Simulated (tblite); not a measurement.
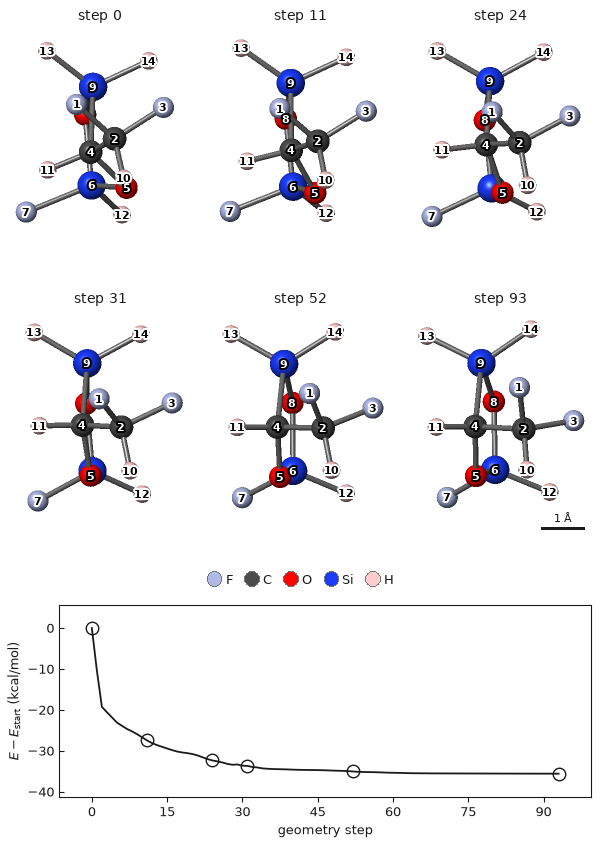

Frames of a relaxation of C₂H₅F₃O₂Si₂, marked on the history of the run. The picture is a ball-and-stick view, seen from a free direction.

The calculation used GFN2-xTB geometry optimisation, gas phase in tblite. 

Q: What happens along the run?

A: The largest move after the best rigid fit is that of O5, 1.21 Å. By element the largest moves are O 1.21 Å, H 1.08 Å, F 1.05 Å, C 0.46 Å, Si 0.32 Å. Some distances before and after: O5–Si6 1.734 → 1.621 Å, O8–Si9 1.734 → 1.630 Å, Si6–F7 1.680 → 1.593 Å, C4–Si9 1.873 → 1.944 Å. Among the angles between lasting bonds that change: C4–O5–Si6 98.7° → 117.2°, Si6–O8–Si9 98.9° → 117.2°, C2–C4–H11 113.9° → 106.9°. Among other motions, torsion angles change about C4–O5 by about 70°, O5–Si6 by about 65°, C4–Si9 by about 55°. The energy falls by 35.6 kcal/mol in 93 geometry steps. The run took 1.2 s on 1 thread of Arm Neoverse N1, with other jobs on the host. From step 0 to 11: O and H atoms move most (0.30 Å), energy −27.5 kcal/mol. From step 11 to 24: F1 moves most (0.39 Å), energy −4.88 kcal/mol. From step 24 to 31: O5 moves most (0.29 Å), energy −1.34 kcal/mol. From step 31 to 52: F3 moves most (0.35 Å), energy −1.36 kcal/mol. From step 52 to 93: F3 moves most (0.37 Å), energy −0.54 kcal/mol.
